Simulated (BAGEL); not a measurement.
**HF/STO-3G (density fitting with qzvpp-jkfit) run of C2H6BN (B(NCMe)H3)**

What is the vertical ionisation energy of C2H6BN (B(NCMe)H3) at HF/STO-3G (density fitting with qzvpp-jkfit)? 

Program for the calculation: BAGEL 1.2.2.

2 further runs of the same task are left out: 2 set aside as unsound or not needed. Runs told in other sessions of the task aren't counted.

### Step 1. Starting point

C2H6BN has 10 atoms, charge 0, and is taken as a singlet. SMILES: `[H]B([H])([H])<-N#CC`. The shape is that of a GFN2-xTB optimisation.

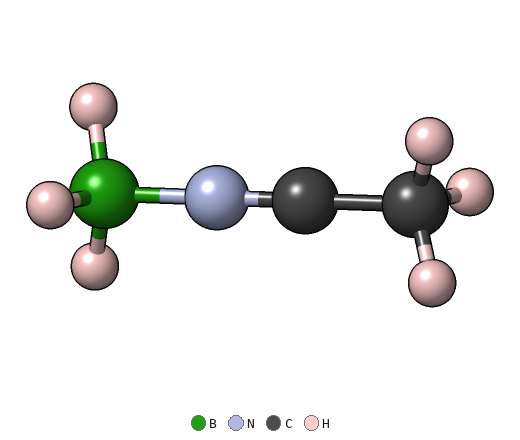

The structure, seen from a chosen angle (boron green, nitrogen light blue, carbon dark grey, hydrogen pink).

### Step 2. A single-point energy at HF/STO-3G (density fitting with qzvpp-jkfit)

File input.json:

```json
{ "bagel" : [

{
  "title" : "molecule",
  "basis" : "sto-3g",
  "df_basis" : "qzvpp-jkfit",
  "angstrom" : true,
  "geometry" : [
    { "atom" : "B", "xyz" : [    0.000530,    0.005460,   -2.041160 ] },
    { "atom" : "N", "xyz" : [   -0.001640,    0.001890,   -0.576530 ] },
    { "atom" : "C", "xyz" : [   -0.000460,   -0.002010,    0.573550 ] },
    { "atom" : "C", "xyz" : [   -0.000390,   -0.005320,    2.006910 ] },
    { "atom" : "H", "xyz" : [   -1.025580,   -0.038640,    2.376640 ] },
    { "atom" : "H", "xyz" : [    0.484200,    0.897890,    2.378760 ] },
    { "atom" : "H", "xyz" : [    0.540280,   -0.877830,    2.374590 ] },
    { "atom" : "H", "xyz" : [    1.149340,    0.007890,   -2.362200 ] },
    { "atom" : "H", "xyz" : [   -0.574550,    0.999730,   -2.363090 ] },
    { "atom" : "H", "xyz" : [   -0.571740,   -0.989050,   -2.367470 ] }
  ]
},
{ "title" : "hf" },
{ "title" : "print", "file" : "orbitals.molden", "orbitals" : true }

]}
```

Run with:

```console
$ BAGEL_NUM_THREADS=1 BAGEL input.json > input.out
```

The log of the run:

```text
* using 1 threads per process

  ===============================================================
  ===============================================================

  *** Geometry ***

  { "atom" : "B", "xyz" : [      0.001002,      0.010318,     -3.857233 ] },
  { "atom" : "N", "xyz" : [     -0.003099,      0.003572,     -1.089484 ] },
  { "atom" : "C", "xyz" : [     -0.000869,     -0.003798,      1.083852 ] },
  { "atom" : "C", "xyz" : [     -0.000737,     -0.010053,      3.792510 ] },
  { "atom" : "H", "xyz" : [     -1.938065,     -0.073019,      4.491199 ] },
  { "atom" : "H", "xyz" : [      0.915005,      1.696766,      4.495205 ] },
  { "atom" : "H", "xyz" : [      1.020981,     -1.658858,      4.487325 ] },
  { "atom" : "H", "xyz" : [      2.171938,      0.014910,     -4.463911 ] },
  { "atom" : "H", "xyz" : [     -1.085742,      1.889216,     -4.465593 ] },
  { "atom" : "H", "xyz" : [     -1.080432,     -1.869034,     -4.473870 ] },

  Number of auxiliary basis functions:      410

  Since a DF basis is specified, we compute 2- and 3-index integrals:
    o Being stored without compression. Storage requirement is 0.002 GB

  Number of basis functions:       26
  Number of electrons      :       30

    * METHOD: MOLECULE                             0.26

  *** RHF ***

  === Nuclear Repulsion ===
   102.1505698297

      * DIIS with orbital gradients will be used.

  === RHF iteration (sto-3g) ===
      0       -156.26747937          0.02165682           0.02
      1       -156.32678337          0.01717851           0.02
      2       -156.36701180          0.00237472           0.02
      3       -156.36841438          0.00034135           0.02
      4       -156.36845427          0.00007880           0.02
      5       -156.36845613          0.00001439           0.02
      6       -156.36845621          0.00000140           0.02
      7       -156.36845621          0.00000027           0.02
      8       -156.36845621          0.00000004           0.02
      9       -156.36845621          0.00000001           0.02
     10       -156.36845621          0.00000000           0.02
    * SCF iteration converged.

    * Permanent dipole moment:
           (    0.001112,     0.007854,    -2.932651) a.u.

    * METHOD: HF                                   0.33

    * METHOD: PRINT                                0.01

  ===============================================================
```

Run time: 1.1 s. Hardware: 1 thread of AMD EPYC, shared host; peak memory 0.081 GiB.

### Step 3. The doublet cation, same level

File hf.json:

```json
{ "bagel" : [

{
  "title" : "molecule",
  "basis" : "sto-3g",
  "df_basis" : "qzvpp-jkfit",
  "angstrom" : true,
  "geometry" : [
    { "atom" : "B", "xyz" : [    0.000530,    0.005460,   -2.041160 ] },
    { "atom" : "N", "xyz" : [   -0.001640,    0.001890,   -0.576530 ] },
    { "atom" : "C", "xyz" : [   -0.000460,   -0.002010,    0.573550 ] },
    { "atom" : "C", "xyz" : [   -0.000390,   -0.005320,    2.006910 ] },
    { "atom" : "H", "xyz" : [   -1.025580,   -0.038640,    2.376640 ] },
    { "atom" : "H", "xyz" : [    0.484200,    0.897890,    2.378760 ] },
    { "atom" : "H", "xyz" : [    0.540280,   -0.877830,    2.374590 ] },
    { "atom" : "H", "xyz" : [    1.149340,    0.007890,   -2.362200 ] },
    { "atom" : "H", "xyz" : [   -0.574550,    0.999730,   -2.363090 ] },
    { "atom" : "H", "xyz" : [   -0.571740,   -0.989050,   -2.367470 ] }
  ]
},
{
  "title" : "uhf",
  "charge" : 1,
  "nopen" : 1
},
{
  "title" : "print",
  "file" : "orbitals.molden",
  "orbitals" : true
}

]}
```

Run with:

```console
$ BAGEL_NUM_THREADS=1 BAGEL hf.json > hf.out
```

The log of the run:

```text
* using 1 threads per process

  ===============================================================
  ===============================================================

  *** Geometry ***

  { "atom" : "B", "xyz" : [      0.001002,      0.010318,     -3.857233 ] },
  { "atom" : "N", "xyz" : [     -0.003099,      0.003572,     -1.089484 ] },
  { "atom" : "C", "xyz" : [     -0.000869,     -0.003798,      1.083852 ] },
  { "atom" : "C", "xyz" : [     -0.000737,     -0.010053,      3.792510 ] },
  { "atom" : "H", "xyz" : [     -1.938065,     -0.073019,      4.491199 ] },
  { "atom" : "H", "xyz" : [      0.915005,      1.696766,      4.495205 ] },
  { "atom" : "H", "xyz" : [      1.020981,     -1.658858,      4.487325 ] },
  { "atom" : "H", "xyz" : [      2.171938,      0.014910,     -4.463911 ] },
  { "atom" : "H", "xyz" : [     -1.085742,      1.889216,     -4.465593 ] },
  { "atom" : "H", "xyz" : [     -1.080432,     -1.869034,     -4.473870 ] },

  Number of auxiliary basis functions:      410

  Since a DF basis is specified, we compute 2- and 3-index integrals:
    o Being stored without compression. Storage requirement is 0.002 GB

  Number of basis functions:       26
  Number of electrons      :       30

    * METHOD: MOLECULE                             0.24

  *** Open-shell HF ***

  === Nuclear Repulsion ===
   102.1505698297

      * DIIS with orbital gradients will be used.

  === UHF iteration (sto-3g) ===
      0       -155.91178608          0.04057675           0.04
      1       -156.02222694          0.02093520           0.04
      2       -156.04198201          0.01572693           0.04
      3       -156.05315214          0.00423178           0.03
      4       -156.05748348          0.00190899           0.03
      5       -156.05853025          0.00045625           0.03
      6       -156.05858287          0.00019962           0.04
      7       -156.05861506          0.00013923           0.04
      8       -156.05867441          0.00007882           0.04
      9       -156.05869478          0.00006729           0.04
     10       -156.05871146          0.00006640           0.04
     11       -156.05873101          0.00006525           0.04
     12       -156.05875656          0.00006445           0.04
     13       -156.05877416          0.00006426           0.04
     14       -156.05877101          0.00006430           0.04
     15       -156.05878320          0.00006419           0.04
     16       -156.05877985          0.00006436           0.04
     17       -156.05875658          0.00006292           0.04
     18       -156.05872350          0.00006208           0.04
     19       -156.05874668          0.00005841           0.04
     20       -156.05873626          0.00005646           0.03
     21       -156.05875523          0.00004538           0.03
     22       -156.05875230          0.00003587           0.03
     23       -156.05873985          0.00005839           0.04
     24       -156.05873914          0.00006316           0.04
     25       -156.05874383          0.00003203           0.04
     26       -156.05873985          0.00001641           0.04
     27       -156.05873524          0.00001229           0.04
     28       -156.05873684          0.00001080           0.04
     29       -156.05873919          0.00000837           0.04
     30       -156.05874109          0.00000568           0.04
     31       -156.05874116          0.00000343           0.04
     32       -156.05874127          0.00000209           0.04
     33       -156.05874147          0.00000128           0.04
     34       -156.05874153          0.00000105           0.04
     35       -156.05874160          0.00000067           0.04
     36       -156.05874161          0.00000045           0.04
     37       -156.05874161          0.00000035           0.05
     38       -156.05874161          0.00000024           0.05
     39       -156.05874161          0.00000021           0.04
     40       -156.05874161          0.00000017           0.04
     41       -156.05874161          0.00000014           0.04
     42       -156.05874161          0.00000011           0.03
     43       -156.05874161          0.00000009           0.04
     44       -156.05874161          0.00000007           0.03
     45       -156.05874161          0.00000003           0.03
     46       -156.05874161          0.00000002           0.04
     47       -156.05874161          0.00000002           0.05
     48       -156.05874161          0.00000001           0.05
     49       -156.05874161          0.00000001           0.04
     50       -156.05874161          0.00000001           0.04
    * SCF iteration converged.

    * S^2 (UHF) is 0.7955

    * Permanent dipole moment:
           (   -0.188660,     0.312217,     0.013659) a.u.

    * METHOD: UHF                                  2.07

    * METHOD: PRINT                                0.01

  ===============================================================
```

Run time: 2.8 s. Hardware: 1 thread of AMD EPYC, shared host; peak memory 0.081 GiB.

### Step 4. Outcome

Level: HF/STO-3G (density fitting with qzvpp-jkfit).

```
                                          quantity          value
                      singlet C2H6BN: total energy  -156.36846 Eh
                     singlet C2H6BN: dipole moment         7.45 D
                       singlet C2H6BN: HOMO energy       -9.27 eV
                       singlet C2H6BN: LUMO energy        6.91 eV
                     singlet C2H6BN: HOMO–LUMO gap       16.18 eV
                      doublet cation: total energy  -156.05874 Eh
                              doublet cation: ⟨S²⟩          0.795
vertical ionisation energy (to the doublet cation)       8.428 eV
```

The vertical ionisation energy comes to 8.43 eV (813 kJ/mol). The negative HOMO energy of the first species, 9.27 eV, lies 0.84 eV above that difference. In a minimal basis such a difference can be off by several eV, whatever the method.
